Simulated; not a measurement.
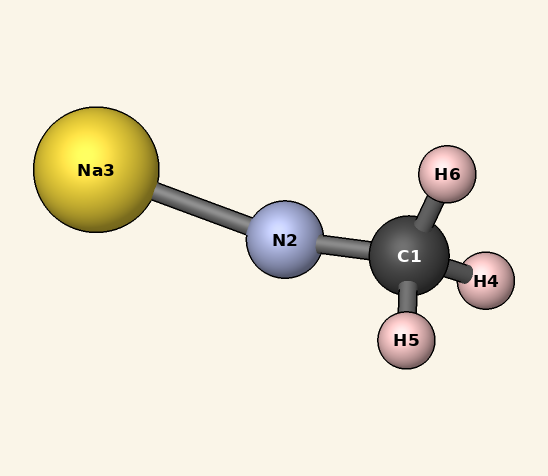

The questions are on Mulliken charges. State: neutral, doublet. The geometry was computed by an optimisation with PBE0-D4/def2-TZVP. No frequency run is at hand to confirm it as a minimum. Properties computed with UKS PBE0-D4/def2-TZVP.

Question: Which atom carries the highest charge (most positive or least negative)?

Answer: Na3 (0.69 e).

Question: And the lowest?

Answer: N2 (−0.71 e).

List the Mulliken charges.

| atom | value (e) |
| --- | --- |
| C1 | −0.24 |
| N2 | −0.71 |
| Na3 | 0.69 |
| H4 | 0.09 |
| H5 | 0.10 |
| H6 | 0.07 |

Mulliken values depend strongly on the basis set and can even reverse the polarity of a bond.

The PBE0-D4/def2-TZVP run behind this (6 atoms in its input) took 35 s of wall time on 2 threads of Intel Xeon 6975P-C. The host was shared, so the time is rough. The program was a development build.
